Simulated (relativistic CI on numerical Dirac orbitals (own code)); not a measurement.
# Run report: Mt, relativistic CI calculation

Mt. Computed at this level: Dirac-Coulomb-Breit CI, KLI orbitals optimised for each configuration, model QED (radiative potential, 1s self-energy scaled to tabulated hydrogen-like ionisation energies), valence Slater integrals scaled by 0.85, P86 correlation energy added to each configuration (relativistic CI on numerical Dirac orbitals, in-house).

### Input file
```
atom Mt  Z=109  charge=0  electrons=109
nucleus A=277  rms_radius_fm=6.0196
hamiltonian dirac-coulomb  breit=on  qed=on  c_scale=1
orbitals kli  potential=per-configuration
slater_scale 0.85
correlation p86
mixing on
configurations
  [Rn] 5f14 6d7 7s2
end
```

Hardware: 1 thread of Intel Xeon (Granite Rapids), 64 GiB of memory available, shared host.

Launched within a batch (the task file carries these settings):
```bash
python <driver script> task.json out
```

The program writes its results to a structured record and prints no log; tables and figures of this report are taken from that record.

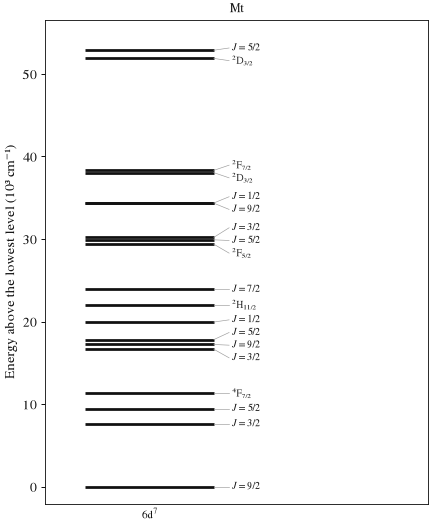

**Figure 1.** Level diagram of the Mt atom. The lowest level is 6d⁷ [(6d₅/₂)³] J = 9/2. The first excited level, 6d⁷ [(6d₅/₂)³] J = 3/2, lies at 7,590 cm⁻¹. All levels drawn have even parity, so no electric dipole line joins them. The levels are close to jj coupling (mean leading weight 66 % in LS and 89 % in jj).

```tsv
Configuration	Level	E (cm⁻¹)
6d⁷	[(6d₅/₂)³] J = 9/2	0
6d⁷	[(6d₅/₂)³] J = 3/2	7,591
6d⁷	[(6d₅/₂)³] J = 5/2	9,461
6d⁷	⁴F₇/₂	11,290
6d⁷	[(6d₃/₂)³ (6d₅/₂)⁴] J = 3/2	16,650
6d⁷	[(6d₃/₂)³ (6d₅/₂)⁴] J = 9/2	17,220
6d⁷	[(6d₃/₂)³ (6d₅/₂)⁴] J = 5/2	17,810
6d⁷	[(6d₃/₂)³ (6d₅/₂)⁴] J = 1/2	19,940
6d⁷	²H₁₁/₂	22,030
6d⁷	[(6d₃/₂)³ (6d₅/₂)⁴] J = 7/2	23,890
6d⁷	²F₅/₂	29,370
6d⁷	[(6d₃/₂)² (6d₅/₂)⁵] J = 5/2	29,900
6d⁷	[(6d₃/₂)² (6d₅/₂)⁵] J = 3/2	30,200
6d⁷	[(6d₃/₂)² (6d₅/₂)⁵] J = 9/2	34,340
6d⁷	[(6d₃/₂)² (6d₅/₂)⁵] J = 1/2	34,370
6d⁷	²D₃/₂	38,040
6d⁷	²F₇/₂	38,320
6d⁷	²D₃/₂	51,880
```

### Key numbers

```tsv
quantity	value
outcome	converged
lowest level	6d⁷ [(6d₅/₂)³] J = 9/2
first excited level	6d⁷ [(6d₅/₂)³] J = 3/2, 7,591 cm⁻¹
levels computed	19
SCF iterations	11
```

### Remarks

Caveats: near-neutral ion: configurations can be misplaced by up to about 10000 cm⁻¹, over 20000 where the f count changes; rates and lifetimes follow the computed energies and can be off by orders of magnitude; only a limited list of configurations is included, so lower levels can be missing; one configuration only, which need not be the ion's lowest.

Run time: the run behind this needed 0.14 s (wall time) on one thread of Intel Xeon 6975P-C (Granite Rapids). The machine was shared with other jobs, which can slow a run.
